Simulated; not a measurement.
# Converging the field response of a SrTe (001) film, part 3 of 3

Aim: a convergence study of the equivalent conductor thickness of a SrTe (001) film, with the cost of each setting.

Plane-wave DFT, PBE, built-in PAW (the session's first sound run).

So far, equivalent conductor thickness p/(ε₀AE) (Å): step 2 (single point, setting first choice, PBE) 14.5; step 17 (run, box 31.3 Å (run 5), PBE) 14.6; step 18 (run, box 31.3 Å (run 6), PBE) 14.5; step 19 (LDA) 14.6; step 20 (r2SCAN) 14.2.

**21. Run, box 31.3 Å (run 8)**

This step: plane-wave DFT, PBE, norm-conserving.

Contents of input.yaml:

```yaml
crystal:
  lattice:
    - [4.70933116, 0.0, 0.0]
    - [0.0, 4.70933116, 0.0]
    - [0.0, 0.0, 31.32]
  atoms:
    - { symbol: Sr, position: [0.5, 0.5, 0.2873563218] }
    - { symbol: Te, position: [0.0, 0.0, 0.2873563218] }
    - { symbol: Sr, position: [0.0, 0.0, 0.3936781609] }
    - { symbol: Te, position: [0.5, 0.5, 0.3936781609] }
    - { symbol: Sr, position: [0.5, 0.5, 0.5] }
    - { symbol: Te, position: [0.0, 0.0, 0.5] }
    - { symbol: Sr, position: [0.0, 0.0, 0.6063218391] }
    - { symbol: Te, position: [0.5, 0.5, 0.6063218391] }
    - { symbol: Sr, position: [0.5, 0.5, 0.7126436782] }
    - { symbol: Te, position: [0.0, 0.0, 0.7126436782] }
kpoints:
  mp_grid: { grid: [6, 6, 1] }
hamiltonian:
  xc: pbe
  pseudopotentials: { kind: nc }
scf:
  occupations: { method: fixed }
  convergence: { dr2_threshold: 1.0e-10 }
efield:
  axis: 3
  dipole_correction: true
  ramp_position: 0.97
  ramp_width: 0.06
  amplitude: 0.1
output:
  write_potential: true
  write_density: true
  volumetric_format: npy
```

Run with:

```sh
$ dft run input.yaml --threads 4 --pin off --max-ram 6144MiB --backend cpu --events-out ev --progress --plain --runs-dir out
```

Numbers of over 12 decimals in the logs are rounded to 6 here.

The program printed:

```text
[...]
Crystal: 10 atoms, lattice volume = 694.609 Å³
Basis set: ecut = 1120 eV, 59119 PW (Γ)
Bands: 78, of which v1, the nominal top of the filled ones, is band 65 counted from 1 (64 counted from 0)
Symmetry: 8 space group operations
k-points: 10 of 36
[...]
k-point 0: bands = [... 61 lower, 1.5234, 1.5234, 1.7111, 1.7111, 3.4943, 3.7077, 4.0140, 4.1199, ... 9 higher]
  k-point 1: bands = [... 61 lower, 1.1508, 1.2875, 1.3909, 1.4470, 4.0481, 4.2258, 4.3579, 4.5156, ... 9 higher]
  k-point 2: bands = [... 61 lower, 0.8935, 0.9217, 1.0268, 1.0813, 4.6173, 4.9227, 5.1947, 5.2498, ... 9 higher]
  k-point 9: bands = [... 61 lower, 0.8857, 0.8857, 0.9990, 1.2540, 3.6890, 3.6890, 4.3593, 4.3593, ... 9 higher]
[key lines of the parts left out:]
SCF converged after 13 iterations
Free energy (F): -19491.876496 eV
Fermi energy:    1.711122 eV
Dipole field:    D = 0.046425 V/Å  (p = 0.178209 e·Å, saw-weighted, corrected)
```

Wall time 2.2 min (4 threads of Arm Neoverse V1, shared host); peak memory 4.5 GiB.

The dipole corresponds to a conductor 14.540 Å thick, +0.01 % from the first choice, at 5.5 times its CPU time.

**22. Run, box 31.3 Å (run 9)**

This step: plane-wave DFT, PBE, JTH PAW.

Changes to input.yaml since step 21:

```diff
@@ -20,3 +20,3 @@
   xc: pbe
-  pseudopotentials: { kind: nc }
+  pseudopotentials: { kind: paw, source: jth }
 scf:
```

The program printed:

```text
[...]
k-point 0: bands = [... 36 lower, 0.8152, 0.8152, 1.0036, 1.0036, 2.7670, 2.9810, 3.2894, 3.4106, ... 6 higher]
  k-point 1: bands = [... 36 lower, 0.4445, 0.5796, 0.6842, 0.7388, 3.3289, 3.5076, 3.6447, 3.7997, ... 6 higher]
  k-point 2: bands = [... 36 lower, 0.1876, 0.2162, 0.3186, 0.3746, 3.9056, 4.2110, 4.4909, 4.5435, ... 6 higher]
  k-point 9: bands = [... 36 lower, 0.1788, 0.1788, 0.2936, 0.5486, 2.9645, 2.9645, 3.6424, 3.6424, ... 6 higher]
[key lines of the parts left out:]
SCF converged after 13 iterations
Free energy (F): -42388.126679 eV
Fermi energy:    1.003553 eV
Dipole field:    D = 0.046461 V/Å  (p = 0.178347 e·Å, saw-weighted, corrected)
```

Wall time 31 s (4 threads); peak memory 2.1 GiB.

The dipole corresponds to a conductor 14.552 Å thick, +0.09 % from the first choice, at 1.3 times its CPU time.

**23. Comparing the runs**

Times are for 4 threads of Arm Neoverse V1, shared host. The runs compared:

| no. | setting | equivalent conductor thickness p/(ε₀AE) (Å) | time | memory (GiB) |
| --- | --- | --- | --- | --- |
| 1 | first choice | 14.54 | 25 s | 1.5 |
| 2 | cutoff 250 eV | 14.54 | 11 s | 0.84 |
| 3 | cutoff 330 eV | 14.54 | 17 s | 1.1 |
| 4 | cutoff 600 eV | 14.54 | 44 s | 2.4 |
| 5 | mesh 1x1 | 16.19 | 2.1 s | 0.53 |
| 6 | mesh 2x2 | 14.77 | 4.1 s | 1.0 |
| 7 | mesh 3x3 | 14.57 | 7.7 s | 0.97 |
| 8 | mesh 12x12 | 14.54 | 76 s | 2.2 |
| 9 | vacuum 10 Å | 14.48 | 18 s | 1.2 |
| 10 | vacuum 14 Å | 14.54 | 20 s | 1.4 |
| 11 | vacuum 26 Å | 14.54 | 31 s | 1.8 |
| 12 | field 0.005 V/Å | 14.54 | 23 s | 1.5 |
| 13 | field 0.03 V/Å | 14.54 | 23 s | 1.5 |
| 14 | field 0.3 V/Å | 14.55 | 24 s | 1.5 |
| 15 | SCF threshold 1e-04 eV | 14.53 | 22 s | 1.5 |
| 16 | SCF threshold 1e-06 eV | 14.55 | 22 s | 1.5 |
| 17 | SCF threshold 1e-08 eV | 14.54 | 23 s | 1.5 |
| 18 | LDA, built-in PAW (420 eV) | 14.58 | 24 s | 1.5 |
| 19 | r2SCAN, built-in PAW (500 eV) | 14.22 | 50 s | 2.7 |
| 20 | PBE, norm-conserving (1120 eV) | 14.54 | 2.2 min | 4.5 |
| 21 | PBE, JTH PAW (690 eV) | 14.55 | 31 s | 2.1 |

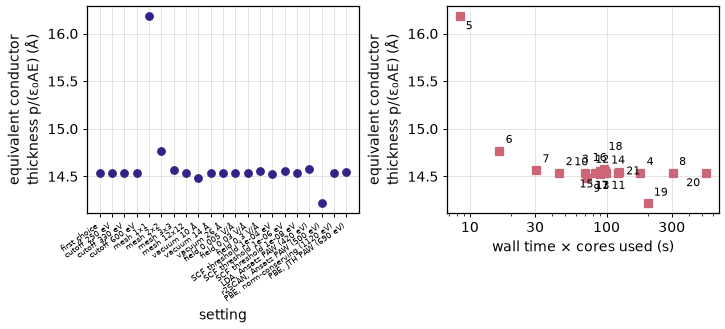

The series as plots; the last panel sets the first result against cost, with the runs numbered as in the table.

**24. What came out**

* equivalent conductor thickness, first choice: 14.54 Å
* equivalent conductor thickness, cutoff 600 eV: 14.54 Å
* equivalent conductor thickness, mesh 1x1: 16.19 Å
* equivalent conductor thickness, mesh 2x2: 14.77 Å
* equivalent conductor thickness, vacuum 26 Å: 14.54 Å
* equivalent conductor thickness, LDA, built-in PAW (420 eV): 14.58 Å
* equivalent conductor thickness, r2SCAN, built-in PAW (500 eV): 14.22 Å

The first choice gives 14.54 Å. Numerical settings off by more than 1 % against it: mesh 1x1 (+11.4 %) and mesh 2x2 (+1.6 %). The cheapest single change that stays within 0.5 % is mesh 3x3, at 31 % of the CPU time. Functionals and files move it by +0.3 % (LDA, built-in PAW (420 eV)), -2.2 % (r2SCAN, built-in PAW (500 eV)), under 0.1 % (PBE, norm-conserving (1120 eV)) and +0.1 % (PBE, JTH PAW (690 eV)). The film is symmetric and its atoms are held, so the dipole is the electronic response to the field alone. Times of a few seconds on a shared host rank the settings only roughly. In 1 run of the series (vacuum 10 Å) the program warns that electrons reach the sawtooth's ramp, which makes dipole and work function less sure.

[Logs are printed without paths, hosts, clocks, repeated set-up lines and the standing remarks that a program may print on its own settings, such as how far it seeks lower states.]

[Hosts, paths, dates, database ids (printed as entryN), source tags and the programs' standing remarks are cut or masked in the printed files.]

[Maps of the electrostatic potential energy from the program leave out the sawtooth potential of an applied field or a dipole correction, so their vacuum need not be flat; planar profiles and work functions include it.]
